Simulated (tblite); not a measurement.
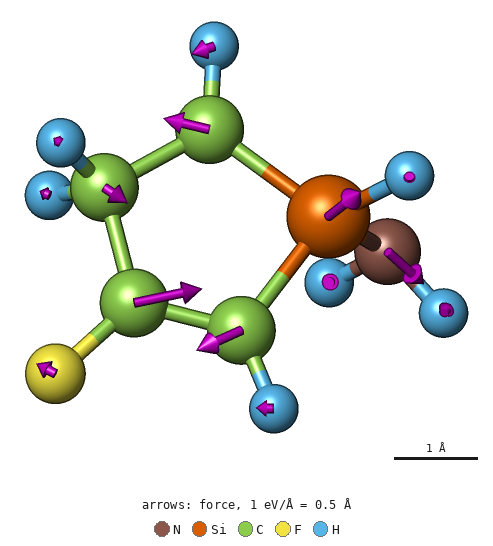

Starting geometry of C₄H₇FNSi (multiplicity 2) with the computed forces as purple arrows. The picture is a ball-and-stick view, seen at a tilt.

The calculation used GFN2-xTB geometry optimisation, gas phase in tblite 0.8.0. 

Q: What follows when this structure is relaxed?

A: It isn't relaxed: the largest force vector, on a C atom, is 1.70 eV/Å. The final displacements have little in common with the starting forces (cosine between the two patterns 0.23). The energy falls by 8.97 kcal/mol in 76 geometry steps. The largest move after the best rigid fit is that of an H atom, 0.50 Å. Largest moves by element: H 0.50 Å, F 0.27 Å, N 0.16 Å, Si 0.14 Å, C 0.14 Å. Near-neighbour distances that change, for instance: C–Si 1.837 → 1.888 Å, C–Si 1.808 → 1.855 Å, C–C 1.530 → 1.496 Å, N–Si 1.695 → 1.725 Å. Bond angles that change, for instance: N–Si–C 110.0° → 120.7°, Si–N–H 109.1° → 119.5°, Si–N–H 110.3° → 119.0°.

Timing: the GFN2-xTB geometry optimisation behind this (14 atoms in its input) needed 0.45 s (wall time) on one thread of Arm Neoverse V1, with a peak memory of 0.17 GiB. The host was shared with other jobs, which can slow a run.
